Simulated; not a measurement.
# Electron bands of 1T-CaBr₂ monolayer

1T-CaBr₂ monolayer; a = 4.212 Å in the plane. The plot shows bands taken from a PBE calculation by the program (a plane-wave cutoff of 420 eV and 12 × 12 × 1 k-points). Zero is the top of the valence band.

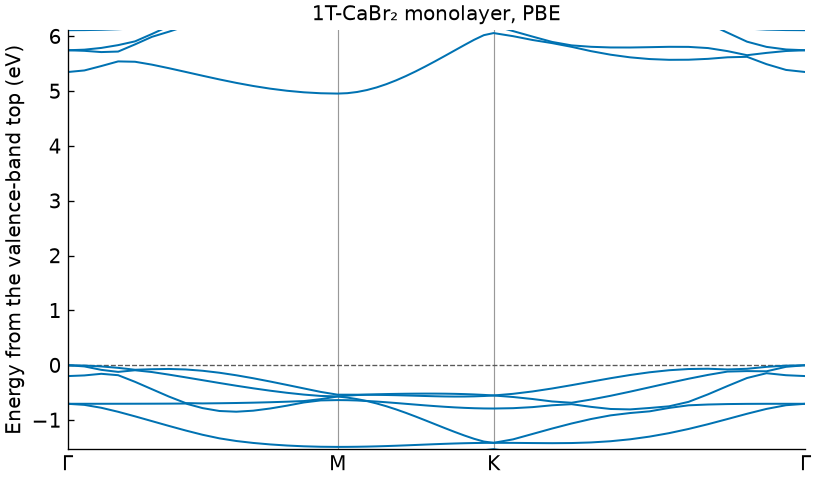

Along this path the valence-band top lies at Γ and the conduction-band bottom at M. The gap between them is 4.96 eV and indirect; the smallest vertical gap is 5.33 eV, between M and Γ (about 31 % of the way from M). Gaps from PBE tend to fall short of measured ones, often by a third or more. The run leaves out spin–orbit coupling, which splits some of these bands by up to a few tenths of an eV.

Cost of the run (SCF, bands and DOS, PBE-D3(BJ), CaBr2, 3 atoms, k-mesh 12×12×1, cutoff 420 eV): 12 s of wall time on 2 threads of Arm Neoverse V1, shared host.
